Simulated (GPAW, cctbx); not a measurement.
# Bonding in Ni3Sn as X-rays see it

Aim: compute the bonding part of the density of Ni3Sn, find which reflections carry it, and see how it biases an ordinary refinement.

The structure was built from the Cu3Au structure type, with a starting volume within about 10 % of a database entry's, and then relaxed; it need not be the stable form. All numbers below are calculated.

### 1. Find the equilibrium geometry

The density hangs on the geometry, so cell and atoms are relaxed first, with the symmetry held. The cutoff is set higher than for the density because stress converges slowly with plane waves.

Settings: GPAW 26.7.0, PBE, 570 eV, 5×5×5 k-points, Fermi–Dirac width 0.1 eV, spin-polarised, BFGS to 0.03 eV/Å.

```text
cell
1.0
     3.747816901    0.000000000    0.000000000
     0.000000000    3.747816901    0.000000000
     0.000000000    0.000000000    3.747816901
Sn Ni
1 3
Direct
0.000000000 0.000000000 0.000000000
0.000000000 0.500000000 0.500000000
0.500000000 0.000000000 0.500000000
0.500000000 0.500000000 0.000000000
```

```console
$ OMP_NUM_THREADS=1 mpirun -n 4 gpaw python run.py > gpaw.log
```

```text
BFGS:    0      -26.689803        0.122394
BFGS:    1      -26.690346        0.105631
BFGS:    2      -26.691642        0.007363
cell  3.7359 3.7359 3.7359  90.00 90.00 90.00
volume 52.141 A^3, largest force 0.000 eV/A, largest stress 0.09 GPa
```

After 2 steps the volume has changed by -1.0 % and the energy by -0.002 eV; the largest stress left is 0.09 GPa. It took 52 s on 4 cores of Arm Neoverse N1 (shared host), peak memory 0.78 GiB.

Relaxed structure: Pm-3m (no. 221), a = 3.7359 Å, b = 3.7359 Å, c = 3.7359 Å, α = 90.00°, β = 90.00°, γ = 90.00°.

| atom | mult. | x | y | z |
| --- | --- | --- | --- | --- |
| Sn1 | 1 | 0 | 0 | 0 |
| Ni1 | 3 | 0 | 1/2 | 1/2 |

### 2. Density and charge transfer

X-rays see the whole electron density, so the PAW density is rebuilt with its core regions. Subtracting spherical free atoms from the same code cancels the cores and leaves the deformation density Δρ, the part due to bonding.

Settings: PBE, 450 eV, 6×6×6 k-points, Fermi–Dirac width 0.1 eV, spin-polarised; primitive cell of 4 atoms.

```console
$ OMP_NUM_THREADS=1 mpirun -n 4 gpaw python run.py > gpaw.log
```

```text
|iter:   1|       0s |  -26.619663 | +0.43 |       |  +4.5051|
|iter:   2|       2s |  -26.156291 | -1.58 | -0.98 |  +4.3331|
|iter:   3|       4s |  -26.042951 | -2.12 | -1.10 |  +3.4622|
...
|iter:  10|      15s |  -26.560906c| -6.23 | -3.89 |  +0.0027|
|iter:  11|      16s |  -26.560912c| -6.62 | -4.26c|  +0.0003|
|iter:  12|      17s |  -26.560912c| -8.17c| -5.25c|  +0.0001|
```

```text
grid (40, 40, 40)  electrons 134.000  moved by bonding 0.553 e
deformation density beyond 0.5 A of the nuclei: max 0.219, min -0.077 e/A^3
atom        x       y       z   Voronoi charge  moment
Sn1    0.0000  0.0000  0.0000      0.319      -0.00
Ni2    0.0000  0.5000  0.5000     -0.106       0.00
Ni3    0.5000  0.0000  0.5000     -0.106       0.00
Ni4    0.5000  0.5000  0.0000     -0.106       0.00
mean inner potential of superposed free atoms 27.290 V
total magnetic moment 0.000 muB
```

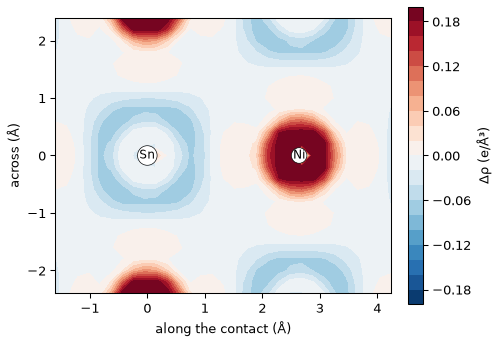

Deformation density in a plane through the shortest contact of the Sn atom at the origin; red gains electrons, blue loses them.

Ni gains most (-0.11 e) and Sn loses most (+0.32 e), which isn't the order of electronegativity: valence and coordination count too, and Voronoi cells cut space at the midplane whatever the atoms' sizes. Along the shortest contact from the Sn atom at the map's origin, Sn–Ni at 2.64 Å, Δρ is +0.01 e/Å³ at the midpoint; the highest value on the line, +0.17, lies at the edge of the range, 0.5 Å from Ni, and is an atomic rather than a bond feature: little piles up between the atoms. At the midpoints of other shortest contacts it is +0.01 (Ni–Ni, 2.64 Å) e/Å³. Point values carry grid noise of about 0.01 e/Å³. The moments given at the start die out. The run needed 12 iterations, 34 s.

### 3. Structure factors

The Fourier components of Δρ, added to those of the free atoms, give the static X-ray structure factors; the Mott–Bethe relation turns them into the Fourier components V of the potential that fast electrons feel.

```text
static structure factors of the conventional cell: F in electrons, V (Mott-Bethe) in volts
   h  k  l      d  |F| table  |F| free   |F| DFT   change   |V| free  |V| DFT  change %
   0  1  0  3.7359    19.736    19.746    19.483   -0.262     2.766    3.088     11.6
   0  1  1  2.6417    18.403    18.470    18.271   -0.199     2.166    2.288      5.6
   1  1  1  2.1569   101.564   101.214   101.343    0.129    13.408   13.355     -0.4
   0  2  0  1.8679    95.870    95.480    95.495    0.015    11.815   11.810     -0.0
   0  2  1  1.6707    16.106    16.197    16.150   -0.047     1.424    1.435      0.8
   1  2  1  1.5252    15.601    15.672    15.699    0.027     1.294    1.289     -0.4
   0  2  2  1.3208    79.578    79.383    79.513    0.130     8.376    8.356     -0.2
   0  3  0  1.2453    14.424    14.456    14.495    0.039     1.028    1.023     -0.5
   1  2  2  1.2453    14.424    14.456    14.491    0.035     1.028    1.024     -0.5
   0  3  1  1.1814    14.109    14.136    14.147    0.010     0.965    0.963     -0.1
   1  3  1  1.1264    71.247    71.180    71.260    0.079     7.007    6.998     -0.1
   2  2  2  1.0785    68.946    68.910    68.957    0.047     6.655    6.650     -0.1
   0  3  2  1.0362    13.328    13.356    13.369    0.013     0.816    0.815     -0.2
   1  3  2  0.9985    13.113    13.142    13.154    0.012     0.776    0.775     -0.1
```

The largest X-ray change is -0.26 e on 010, 1.3 % of |F|. For electrons V goes as (Z − F)/g², so a change of F counts against Z − F, which is small at low angle and wherever the atoms' terms cancel: |V| of 010 moves by +11.6 % (2.77 to 3.09 V) against -1.3 % in |F|. The last three rows change by 0.05 e or less, against 0.26 e at the top: the effect is concentrated at low angle. The tabulated Hartree–Fock atoms differ from the free DFT atoms by up to 0.39 e, so the choice of reference atom matters too.

### 4. Convergence

Cutoff and k-mesh: one is changed at a time, to find what the result needs.

```csv
run,ΔF 010 (e),ΔF 011 (e),ΔF 022 (e),q(Ni) (e),moved (e),time
450 eV 6×6×6,-0.262,-0.199,+0.130,-0.106,0.553,34 s
250 eV 6×6×6,-0.259,-0.193,+0.169,-0.105,0.609,17 s
350 eV 6×6×6,-0.261,-0.197,+0.140,-0.106,0.557,27 s
750 eV 6×6×6,-0.262,-0.199,+0.130,-0.106,0.557,51 s
450 eV 2×2×2,-0.233,-0.180,+0.121,-0.099,0.657,17 s
450 eV 3×3×3,-0.251,-0.191,+0.130,-0.102,0.567,17 s
```

Within 0.01 e of the base on all three: 750 eV 6×6×6. The largest error, 0.039 e, comes with 250 eV 6×6×6. The moved charge is off by up to 19 % among these runs. Times are from shared hosts.

### 5. What a spherical-atom refinement makes of it

Routine crystallography fits spherical atoms. To see the bias, intensities are simulated from tabulated atoms plus the DFT change ΔF, so that bonding alone can misfit (1742 reflections of the full sphere, merged to the counts below, to 0.5 Å, 1 % proportional noise plus counting noise, assumed isotropic U as listed, Δρ smeared by the mean U) and refined with cctbx over different ranges.

| range | data | R1 | GooF | U Sn1 (true 0.0072) | U Ni1 (true 0.0089) | largest shift (Å) | Δρ max, min (e/Å³) |
| --- | --- | --- | --- | --- | --- | --- | --- |
| all data | 68 | 0.0023 | 1.01 | 0.0072 | 0.0089 | 0.0000 | 0.21, -0.23 |
| low resolution, d > 0.84 | 20 | 0.0023 | 1.31 | 0.0071 | 0.0088 | 0.0000 | 0.10, -0.07 |
| high order, d < 0.75 | 44 | 0.0022 | 0.78 | 0.0072 | 0.0089 | 0.0000 | 0.09, -0.15 |
| occupancies free, d > 0.7 | 30 | 0.0022 | 1.14 | 0.0072 | 0.0091 | 0.0000 | 0.09, -0.14 |

With all data GooF is 1.01, diluted by the many high-angle data; the misfit shows at low resolution; the top residual peak lies 0.52 Å from Ni and 2.30 Å from Ni. No U is off by more than 3 s.u. at low resolution. Symmetry fixes every coordinate, so the shifts are zero by construction. With Sn1 held at 1 and the scale free, the other occupancies refine to Ni1 1.005(0.001), on sites that are all full: they absorb part of the misfit, and only ratios to the fixed site mean anything.

### 6. Answer

Bonding moves 0.55 e in the primitive cell of Ni3Sn and changes the structure factors of the conventional cell in the table above by at most 0.26 e (010, 1.3 %). The shortest bond, Sn–Ni, has Δρ = +0.01 e/Å³ at its midpoint. Within 0.01 e of the base on all three: 750 eV 6×6×6. The largest error, 0.039 e, comes with 250 eV 6×6×6. The moved charge is off by up to 19 % among these runs. With all data GooF is 1.01, diluted by the many high-angle data. Limits: static density, frozen cores, no spin–orbit coupling.

[Outputs are excerpts: Python notices, other lines and further rows are left out; steps that failed or that the build refused (PBEsol, TPSS) are not shown.]

[Logs are printed without paths, hosts, clocks, repeated set-up lines and the standing remarks that a program may print on its own settings, such as how far it seeks lower states.]
